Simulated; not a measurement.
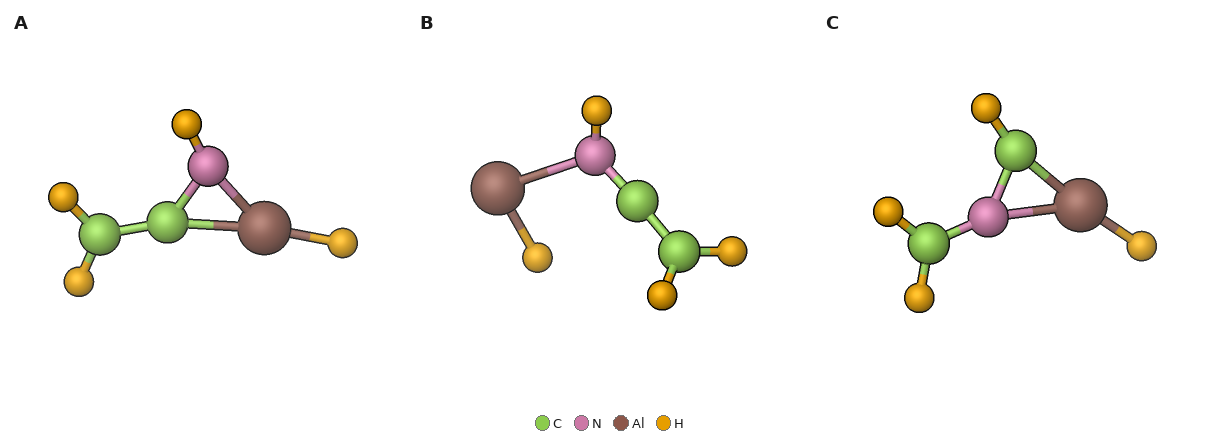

3 stationary structures of one formula. Geometries: PBE-D4/def2-SVP. Electronic energies: PBE-D4/def2-SVP, without zero-point energy. No frequency run is at hand to confirm each as a minimum. Each is one conformer, not always the lowest.

> Which is lowest in energy, and by how much?

A is lowest (Cs); C lies 14.8 kcal/mol above it (Cs), B lies 17.9 kcal/mol above it (C1).

Time and hardware: 3 timed runs behind this (inputs of 8 atoms) took 17 to 22 s of wall time each, on 2 threads of Arm Neoverse V2 or Intel Xeon Platinum 8259CL. The hosts were shared, and the program was a development build.
